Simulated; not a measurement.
# Structure: InCl₃ monolayer

InCl₃ monolayer; a = 6.469 Å in the plane. Cell and atoms were relaxed with PBE with D3(BJ) dispersion.

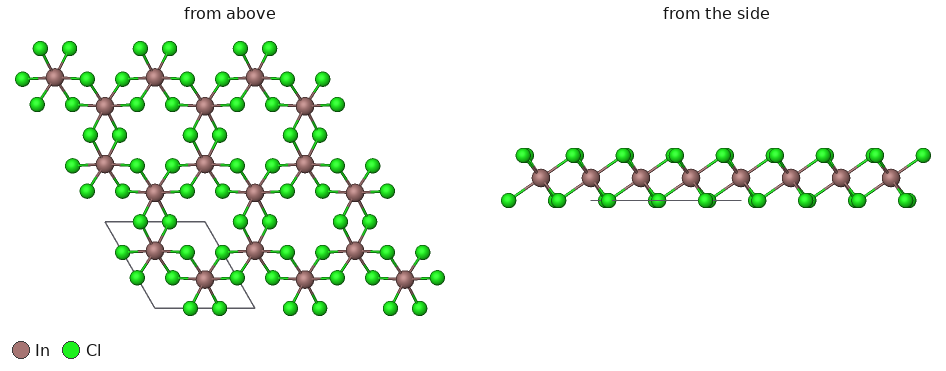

From bottom to top the planes hold Cl, In, Cl, and the layer measures 2.92 Å from the lowest to the highest nuclei. Around each In lie six Cl, at the corners of an octahedron, 2.55 Å away. Seen from above, the upper and lower neighbours of In show at different places, turned by about 60°, which tells the octahedron from a prism.

Run time: 2.8 min on 2 threads of Arm Neoverse N1, shared host (cell relaxation, PBE-D3(BJ), InCl3, 8 atoms, k-mesh 6×6×1, cutoff 420 eV).
